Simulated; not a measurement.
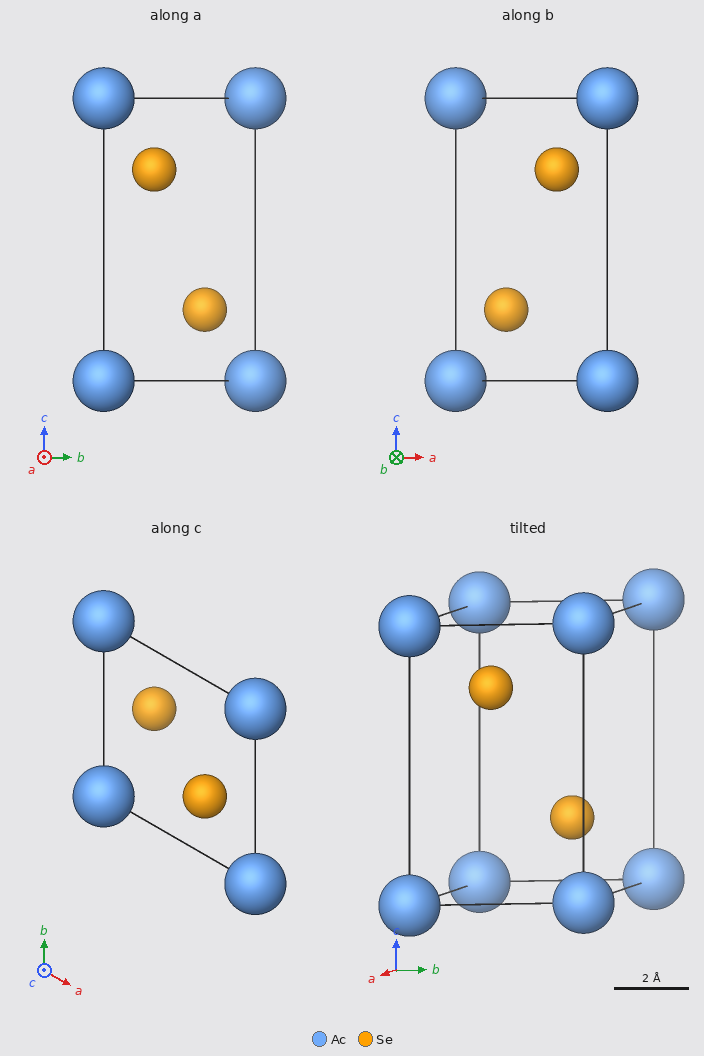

We look at a spheres-only model of the crystal along the a axis, along the b axis, along the c axis and slightly off an axis. The lines enclose the conventional unit cell; boundary atoms appear with their images.

Lattice parameters: a = 4.7668 Å, b = 4.7668 Å, c = 7.6898 Å, α = 90.000°, β = 90.000°, γ = 120.000°.

Give the structure in the form of a CIF in P1 with every atom of the cell, with free fractional coordinates to two decimals.

```cif
data_structure
_symmetry_space_group_name_H-M 'P 1'
_symmetry_Int_Tables_number 1
_cell_length_a 4.7668
_cell_length_b 4.7668
_cell_length_c 7.6898
_cell_angle_alpha 90.000
_cell_angle_beta 90.000
_cell_angle_gamma 120.000
_cell_volume 151.32
loop_
_atom_site_label
_atom_site_type_symbol
_atom_site_fract_x
_atom_site_fract_y
_atom_site_fract_z
_atom_site_occupancy
Ac1 Ac 0.00 0.00 0.00 1
Se1 Se 0.3333 0.6667 0.25 1
Se2 Se 0.6667 0.3333 0.75 1
```

It derives from a structure type filled with these elements by a generator (whether the compound takes this form wasn't checked). Earlier steps of the study may have refined or changed the cell and positions. A calculation with the program used it as input.

At this level of theory the cell isn't at rest (stretched, at -5 GPa and forces up to 1.4 eV/Å), so its distances can differ from those at equilibrium, the more so the softer the solid.

Run time: a run of the PBE single point behind this (3 atoms in its input) needed 6.9 s (wall time) on 2 threads of Arm Neoverse V2, with a peak memory of 0.78 GiB. The command was `dft run input.yaml --threads 2 --pin off --max-ram 3072MiB --backend cpu --events-out ev --progress --plain --runs-dir out`. The host was shared, and the program was a development build.
